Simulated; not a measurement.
## Electronic structure of BaO in real space

```yaml
crystal:
  lattice:
    - [3.27569, 0.00000, 0.00000]
    - [0.00000, 3.27569, 0.00000]
    - [0.00000, 0.00000, 3.27569]
  atoms:
    - { symbol: Ba, position: [0.00000, 0.00000, 0.00000] }
    - { symbol: O, position: [0.50000, 0.50000, 0.50000] }
```

Space group Pm-3m; a structure from a database of computed crystals, not necessarily the ambient phase; started from the CsCl-221 prototype, which need not be the ambient phase.

The calculation used DFT, PBEsol, plane waves, PAW.

The density is the valence pseudo-density of a PAW calculation; it isn't the true density close to the nuclei.

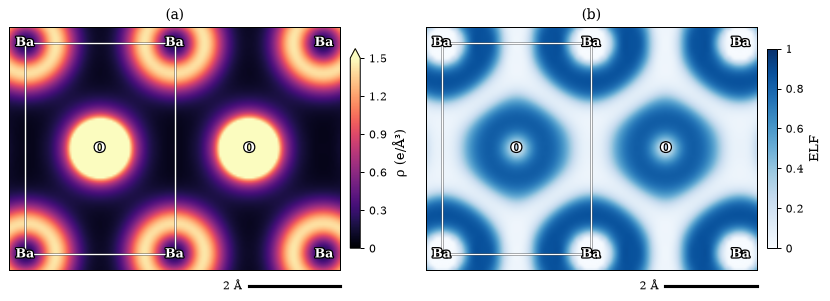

Figure 1. (a) valence electron density; (b) ELF on the (011) plane of the conventional cell.

What does the map show?

Answer. Atoms in the plane: Ba and O. Ba–O (2.84 Å): the density is about 0.21 e/Å³ at the midpoint; the ELF is about 0.15 at the midpoint (a largely ionic contact). Between the atoms the lowest density in this plane is 0.07 e/Å³. The features right at Ba lie inside the PAW spheres, where the map follows smoothed inner orbitals and isn't to be read closely.

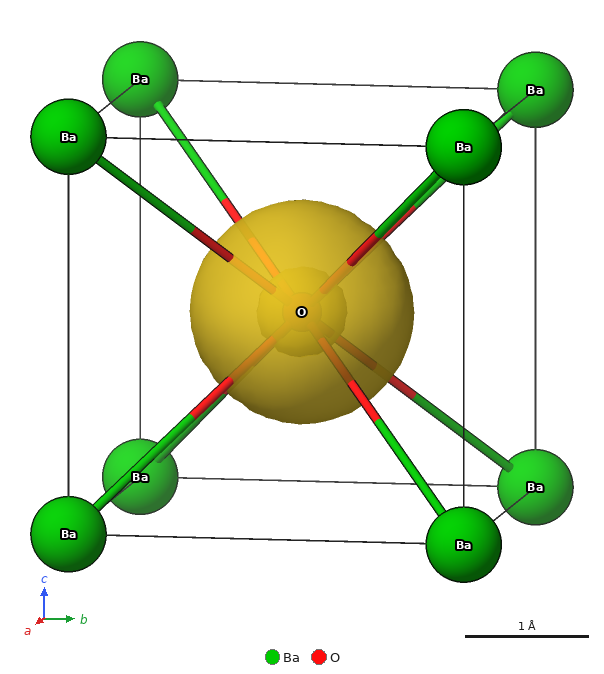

Figure 2. Isosurface of the ELF at 0.7 (yellow), seen slightly off an axis. Core shells and regions of very low density are left out. Sticks mark near contacts.

What do the ELF domains correspond to?

Answer. The ELF exceeds this value in one region wrapped around O (its valence shell), counted in one cell of 2 atoms. Regions shared between cells count once.

Does the calculation make it a metal, or give it a gap?

Answer. It is gapped, with a Kohn–Sham gap of 1.8 eV on the k-point mesh, an upper bound to the gap of this method.

Time and hardware: the PBEsol single point behind this (2 atoms in its input) needed 1 s on 2 threads of AMD EPYC 7R13 (Zen 3), with a peak memory of 0.32 GiB. Launch command: `dft run input.yaml --threads 2 --pin off --max-ram 29491MiB --backend cpu --events-out ev --progress --plain --runs-dir out`. The host was shared, and the program was a development build.
